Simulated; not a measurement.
# Layer-resolved density of states of 1T-MnSTe monolayer

The density of states of 1T-MnSTe monolayer, projected onto the atoms of each layer (PBE-D3(BJ), 18 × 18 k-points in the plane). Symbols along the top name the layers, the dashed line is the Fermi level. The brightest or darkest 1 % of values share one colour.

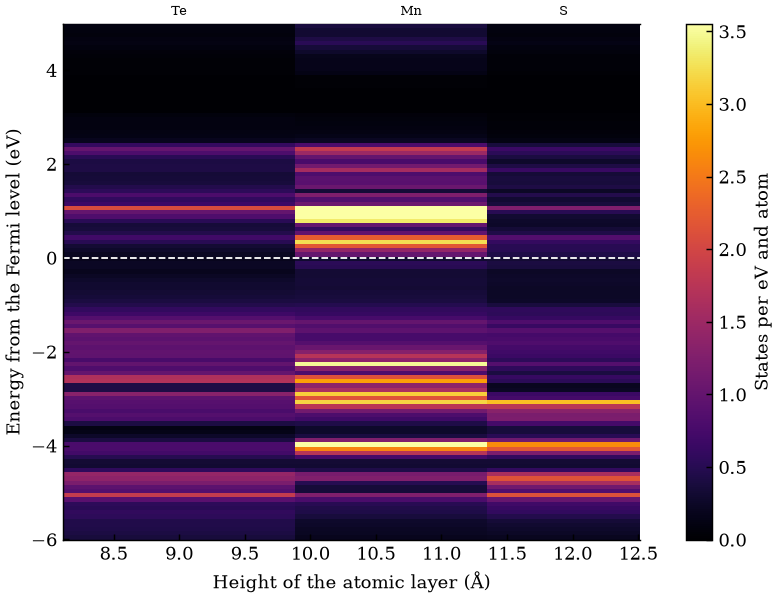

Within 1 eV of the Fermi level the Mn layer at 10.8 Å has the most states, 1.34 per eV and atom, and the S layer at 11.9 Å the fewest, 0.37. Spin–orbit coupling is left out. Whether such a sheet can be made isn't tested here.

Values given without a source come from calculations.

The run (SCF, bands and DOS, PBE-D3(BJ), spin-polarised, MnTeS, 3 atoms, k-mesh 18×18×1, cutoff 420 eV) took 20 s on 2 threads of Intel Xeon 6975P-C (Granite Rapids), shared host.
